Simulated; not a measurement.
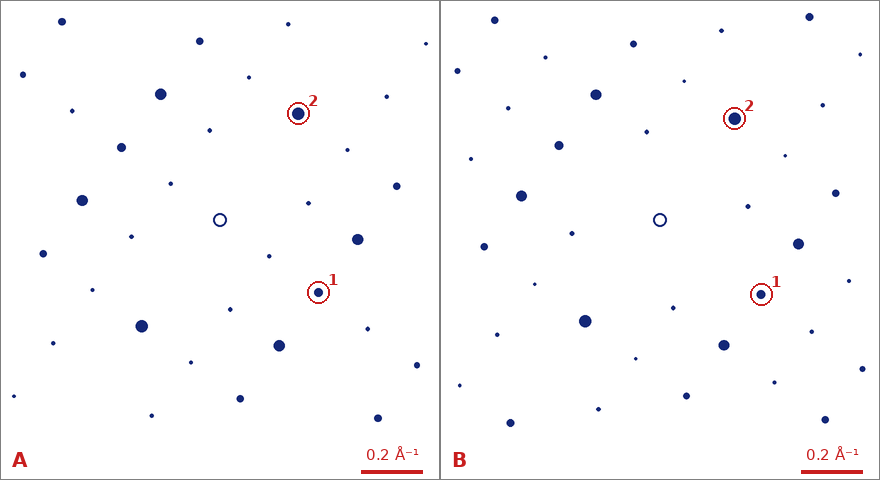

Kinematic electron diffraction patterns (200 kV, B = 0.5 Å², same scale) along [110] of the run's own cell, for the start and the end of one relaxation of GaSi3 with DFT PBE, scalar-relativistic, plane waves, PAW. k mesh 12×12×8. The start is a generated model structure, and the relaxation ends in the nearest stationary point of its symmetry, not necessarily the ground state. Spot 1 is -2 2 0 and spot 2 is 0 0 2 in both.

Start structure:

```
Ga Si
1.0
     5.66355    0.00000    0.00000
    -2.83177    4.90478    0.00000
     0.00000    0.00000    4.54587
Ga Si
2 6
Direct
  0.33333 0.66667 0.25000
  0.66667 0.33333 0.75000
  0.83300 0.66600 0.25000
  0.16700 0.83300 0.75000
  0.33400 0.16700 0.25000
  0.16700 0.33400 0.75000
  0.83300 0.16700 0.25000
  0.66600 0.83300 0.75000
```

**Which pattern belongs to the start structure, and which to the relaxed one?**

A is the start: its cell gives d(1) = 2.452 Å, d(2) = 2.273 Å and an angle of 90.0°. B is the relaxed structure, with d(1) = 2.387 Å (-2.6 %), d(2) = 2.383 Å (+4.8 %) and 90.0°.

**What did the relaxation do to the structure and the energy?**

The volume changed by -0.6 % to 15.68 Å³ an atom; with the mean shift removed, the atoms moved by up to 0.06 Å relative to the cell; the space group stayed P6_3/mmc (No. 194); the free energy fell by 10 meV an atom. Relaxed cell: a = 5.514 Å, b = 5.514 Å, c = 4.766 Å, α = 90.00°, β = 90.00°, γ = 120.00°.

Time and hardware: the PBE cell relaxation behind this (8 atoms in its input) took 5.8 min of wall time on one thread of Arm Neoverse V1, with a peak memory of 0.58 GiB. Launch command: `dft run input.yaml --threads 1 --pin off --max-ram 2560MiB --backend cpu --events-out ev --progress --plain --runs-dir out`. The host was shared, and the program was a development build.
